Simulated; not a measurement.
# Barriers and T(E) in SiC/Be2C/ZrN, part 2 of 6

Wanted: barrier heights, local density of states and T(E) for SiC/Be2C/ZrN. The semiconductor is SiC zinc blende(111), undoped, with its far face capped by hydrogen, and the metal is ZrN rock salt(111), with Be2C fluorite(111) between them (whole trilayers). After relaxation the nearest pair at the metal is Zr–Be at 2.57 Å, at a slant. The common net has a side of 3.079 Å, which strains the semiconductor by -0.6 %, the layer between by +0.6 % and the metal by -5.3 %, against typed lattice constants near PBE's. The first steps treat the bulk crystals alone.

PBE DFT, plane waves, PAW files (the session's first sound run).

So far: Starting point; The strained electrode, electrode SiC zinc blende(111).

**3. The strained electrode, electrode ZrN rock salt(111)**

System of this step: ZrN. It takes space group R-3m (No. 166, trigonal). The conventional cell has a = 3.079 Å, b = 3.079 Å, c = 8.265 Å, α = 90.00°, β = 90.00°, γ = 120.00°. Nearest to Zr lie 6 N at 2.25 Å. N has 6 Zr at 2.25 Å nearest. Farther neighbours and most contacts between anions are not listed.

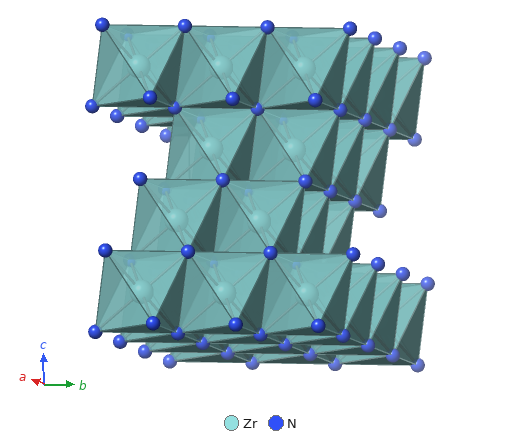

The cell of this step (zirconium light teal, nitrogen blue). 3×2×1 cells are drawn. Some periodic images of atoms are drawn too.

The electrode is held to the junction's net and relaxed along the normal; its spacing is used for the ideal lead layers.

Contents of input.yaml:

```yaml
crystal:
  lattice:
    - [3.079, 0.0, 0.0]
    - [-1.5395, 2.6664922183, 0.0]
    - [0.0, 0.0, 8.2652520726]
  atoms:
    - { symbol: Zr, position: [0.0, 0.0, 0.0] }
    - { symbol: "N", position: [0.3333333333, 0.6666666667, 0.1666666667] }
    - { symbol: Zr, position: [0.6666666667, 0.3333333333, 0.3333333333] }
    - { symbol: "N", position: [0.0, 0.0, 0.5] }
    - { symbol: Zr, position: [0.3333333333, 0.6666666667, 0.6666666667] }
    - { symbol: "N", position: [0.6666666667, 0.3333333333, 0.8333333333] }
kpoints:
  mp_grid: { grid: [12, 12, 4] }
scf:
  occupations: { method: fermi_dirac, width: 0.1 }
  max_iter: 150
hamiltonian:
  xc: pbe
relax:
  f_tol: 0.01
  max_steps: 40
  cell: { fix: [a, b, angles] }
```

Launch:

```sh
dft run input.yaml --threads 4 --pin off --max-ram 16384MiB --backend cpu --events-out ev --progress --plain --runs-dir out
```

Numbers of over 12 decimals in the logs are rounded to 6 here.

What it wrote:

```text
[...]
Crystal: 6 atoms, lattice volume = 67.859 Å³
Basis set: ecut = 420 eV, 1335 PW (Γ), exchange–correlation on 48×48×120 points (8 copies of the dense FFT grid, shifted against one another)
Bands: 32, of which v1, the nominal top of the filled ones, is band 26 counted from 1 (25 counted from 0)
Symmetry: 36 space group operations
[...]
k-points: 69 of 576
[...]
SCF iter   1: F=—  HF=-13713.354884 eV  |F-HF|=—  |Δ(HF+E_count)|=         —  Δρ=2.35e-3  dr2=3.41e-3  ethr=1.77e-3  ⟨swp⟩=4.7  Hψ=8635  notcnv=0
[...]
SCF iter   6: F=-13713.352631 eV  HF=-13713.352631 eV  |F-HF|=2.93e-9  |Δ(HF+E_count)|=   3.60e-9  Δρ=3.80e-6  dr2=6.24e-9  ethr=1.96e-10  ⟨swp⟩=4.0  Hψ=6923  notcnv=0
SCF 1 converged in 6 iterations: F = -13713.352631 eV  dr2 = 6.24e-9
[...]
relax step   1: F+E_penalty+E_count = -13713.35263136 eV  Δ(F+E_penalty+E_count) = +0.000e0 eV  max|allowed force component| = 1.128e-26 eV/Å  Δτ_max = 0.0000 Å  P = +20.113 GPa  Ω = 67.859 Å³  fix = [a, b, alpha, beta, gamma]  reactions: a +28.782, b +28.782 GPa  (6 SCF iters, dr2 threshold 1.00e-7 eV, accepted)
Crystal: 6 atoms, lattice volume = 68.491 Å³
[...]
SCF iter   5: F=-13713.352405 eV  HF=-13713.352405 eV  |F-HF|=3.00e-9  |Δ(HF+E_count)|=   4.15e-8  Δρ=6.30e-6  dr2=2.03e-8  ethr=1.18e-9  ⟨swp⟩=4.0  Hψ=7213  notcnv=0
SCF 2 converged in 5 iterations: F = -13713.352405 eV  dr2 = 2.03e-8
relax step   2: F+E_penalty+E_count = -13713.35240513 eV  Δ(F+E_penalty+E_count) = +2.262e-4 eV  max|allowed force component| = 5.530e-27 eV/Å  Δτ_max = 0.0000 Å  P = +17.078 GPa  Ω = 68.491 Å³  energy of the carried Pulay correction = -1.470e-3 eV  fix = [a, b, alpha, beta, gamma]  reactions: a +26.673, b +26.673 GPa  (5 SCF iters, dr2 threshold 6.00e-7 eV, accepted)
Crystal: 6 atoms, lattice volume = 68.218 Å³
[...]
SCF iter   4: F=-13713.354867 eV  HF=-13713.354867 eV  |F-HF|=1.66e-8  |Δ(HF+E_count)|=   3.15e-6  Δρ=1.73e-5  dr2=1.57e-7  ethr=1.18e-9  ⟨swp⟩=2.9  Hψ=8977  notcnv=0
SCF 3 converged in 4 iterations: F = -13713.354867 eV  dr2 = 1.57e-7
relax step   3: F+E_penalty+E_count = -13713.35486711 eV  Δ(F+E_penalty+E_count) = -2.462e-3 eV  max|allowed force component| = 7.314e-26 eV/Å  Δτ_max = 0.0000 Å  P = +18.372 GPa  Ω = 68.218 Å³  energy of the carried Pulay correction = -8.362e-4 eV  fix = [a, b, alpha, beta, gamma]  reactions: a +27.569, b +27.569 GPa  (4 SCF iters, dr2 threshold 6.00e-7 eV, accepted)
[...]
SCF iter   5: F=-13713.355719 eV  HF=-13713.355719 eV  |F-HF|=3.64e-12  |Δ(HF+E_count)|=  3.78e-10  Δρ=1.41e-7  dr2=4.07e-12  ethr=1.00e-12  ⟨swp⟩=3.0  Hψ=9548  notcnv=0
SCF 4 converged in 5 iterations: F = -13713.355719 eV  dr2 = 4.07e-12
relax step   4: F+E_penalty+E_count = -13713.35571884 eV  Δ(F+E_penalty+E_count) = -8.517e-4 eV  max|allowed force component| = 1.367e-28 eV/Å  Δτ_max = 0.0000 Å  P = +18.391 GPa  Ω = 68.218 Å³  fix = [a, b, alpha, beta, gamma]  reactions: a +27.579, b +27.579 GPa  stress off target by 1.41e-2 GPa on what of the cell is left free  SCF on the basis re-selected at this cell (its energy is not comparable with the rows above)  (5 SCF iters)
basis re-selected at this cell: Δ(F+E_penalty+E_count) = -8.517e-4 eV, ΔP = +0.019 GPa vs the last step (what re-selecting the basis moved, of the pressure what is left beyond the Pulay correction that the steps carried, after the strain that the cell walked since its last selection, with what the two solves' SCF thresholds leave and, on support functions, any second-order correction that the steps lacked; it is no m [...]
SCF converged after 5 iterations
Free energy (F): -13713.355719 eV
[...]
Internal energy: -13713.299520 eV  (E = F + TS)
E sigma→0 (E₀):  -13713.327619 eV
Entropy (-TS):   -0.056199 eV (-9.367 meV/atom)
Fermi energy:    18.716771 eV
[...]
--- Stress (GPa, compression-positive) ---
       27.579345       0.000000      -0.000000
       -0.000000      27.579345       0.000000
       -0.000000       0.000000       0.014089
  P = ⅓ Tr σ = 18.3909 GPa (183.909 kbar)
--- Relaxed structure (3 steps of the walk, 3 accepted, 1 SCFs on fresh bases) ---
[...]
cell:  # Å, volume = 68.2178 Å³
    - [3.079000, 0, 0]
    - [-1.539500, 2.666492, 0]
    - [0, 0, 8.308978]
  atoms:
    - { symbol: Zr, position: [0, 0, 0] }
    - { symbol: N, position: [0.333333, 0.666667, 0.166667] }
    - { symbol: Zr, position: [0.666667, 0.333333, 0.333333] }
    - { symbol: N, position: [0, 0, 0.500000] }
    - { symbol: Zr, position: [0.333333, 0.666667, 0.666667] }
    - { symbol: N, position: [0.666667, 0.333333, 0.833333] }
```

Run time: 7.5 s. Hardware: 4 threads of Arm Neoverse V1, shared host; peak memory 0.46 GiB.

This run has no spin polarisation although its electron count is odd.

Relaxation path:

```
step  energy less that of the first step (eV)  largest force component (eV/Å)  pressure (GPa)  volume (Å³)
   1                                   0.0000                          0.0000           20.11        67.86
   2                                   0.0002                          0.0000           17.08        68.49
   3                                  -0.0022                          0.0000           18.37        68.22
  4*                                  -0.0031                          0.0000           18.39        68.22
```

Relaxation steps marked * repeat the geometry before them on a plane-wave basis chosen anew for their cell, so energy and pressure can jump there.

The run keeps the 36 symmetry operations that it works with, so distortions that break them were not tested.

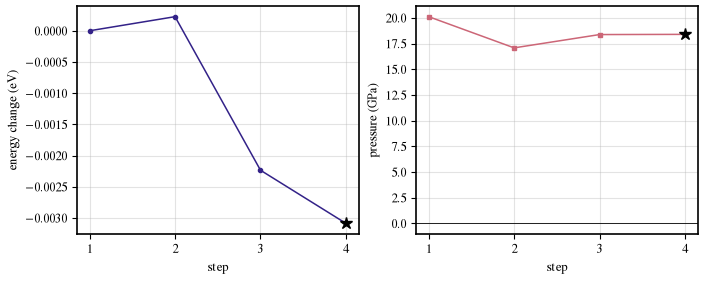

Energy and pressure along the relaxation. Stars mark steps on a basis chosen anew.

```
conventional cell, symmetrised  before  after  change
                         a (Å)   3.079  3.079  +0.0 %
                         b (Å)   3.079  3.079  +0.0 %
                         c (Å)   8.265  8.309  +0.5 %
              volume (Å³/atom)   11.31  11.37  +0.5 %
```

Final coordinates:

```xyz
6
Lattice="3.0790 0.0000 0.0000 -1.5395 2.6665 0.0000 0.0000 0.0000 8.3090" Properties=species:S:1:pos:R:3 pbc="T T T"
Zr    0.0000    0.0000    0.0000
N     0.0000    1.7777    1.3848
Zr    1.5395    0.8888    2.7697
N     0.0000    0.0000    4.1545
Zr    0.0000    1.7777    5.5393
N     1.5395    0.8888    6.9241
```

This step gave:

- free energy: -13713.3557 eV
- Fermi energy: 18.72 eV
- pressure: 18.39 GPa

(Continued in part 3 of 6.)

[Logs are printed without paths, hosts, clocks, repeated set-up lines and the standing remarks that a program may print on its own settings, such as how far it seeks lower states.]

[Hosts, paths, dates, database ids (printed as entryN), source tags and the programs' standing remarks are cut or masked in the printed files.]
